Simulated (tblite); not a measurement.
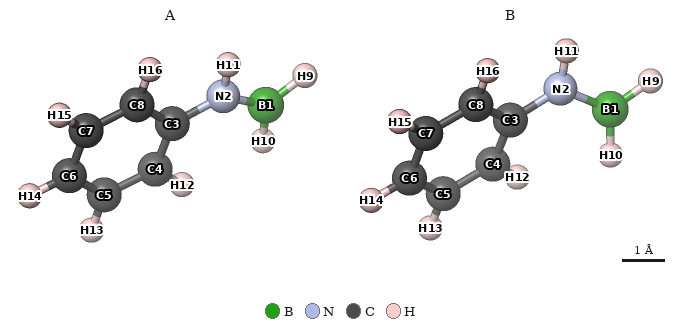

Two geometries of C6H8BN, drawn at one scale. One is the start of a relaxation, the other its converged end. A ball-and-stick model, seen from a free direction.

Computed with GFN2-xTB geometry optimisation, gas phase in tblite 0.8.0. 

> Which one is relaxed?

Structure A is the relaxed one. The largest move after the best rigid fit is that of H10, 0.53 Å. By element the largest moves are H 0.53 Å, N 0.20 Å, C 0.15 Å, B 0.15 Å. Among the contacts that change: B1–N2 1.544 → 1.390 Å, N2–C3 1.429 → 1.396 Å, N2–H11 1.038 → 1.013 Å, C4–C5 1.402 → 1.382 Å. Among the angles between lasting bonds that change: C3–N2–H11 119.5° → 110.7°, B1–N2–C3 124.7° → 131.5°, C5–C4–H12 117.6° → 120.0°. The energy falls by 0.532 eV in 60 geometry steps.

Cost: the GFN2-xTB geometry optimisation behind this (16 atoms in its input) took 0.34 s of wall time on one thread of Arm Neoverse V1, with a peak memory of 0.18 GiB. The host was shared, so the time is rough.
